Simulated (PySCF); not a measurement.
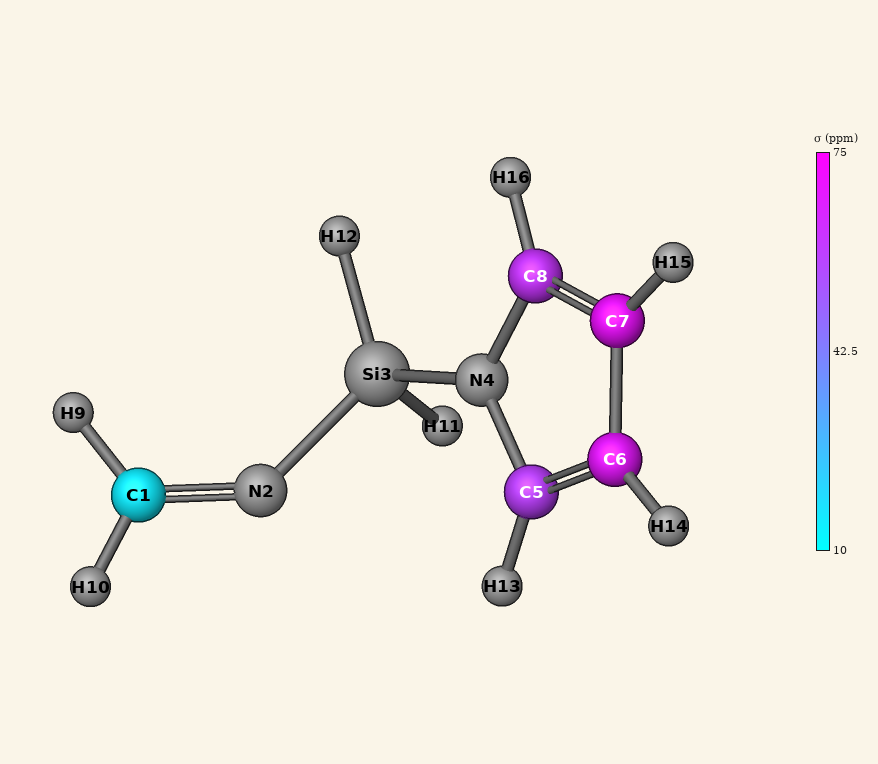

Atoms are coloured by their isotropic NMR shieldings (C only, the others grey). The computed structure is the end point of a GFN2-xTB optimisation. No frequency run is at hand to confirm it as a minimum. Properties computed with GIAO PBE0/pcSseg-1 NMR shielding, non-relativistic, gas phase (PySCF 2.14.0).

Give the isotropic NMR shieldings of the C atoms atom by atom.

```
atom  σ (ppm)
  C1     14.7
  C5     58.5
  C6     68.7
  C7     70.3
  C8     61.2
```

The geometry is semi-empirical. Around Si such bond lengths and angles can be off by a tenth of an ångström or more and by several degrees, and values that hang on the shape move with them.

The PBE0/pcSseg-1 NMR shielding run behind this (16 atoms in its input) needed 49 s of wall time on one thread of Arm Neoverse V1, with a peak memory of 0.82 GiB. The host was shared, so the time is rough.
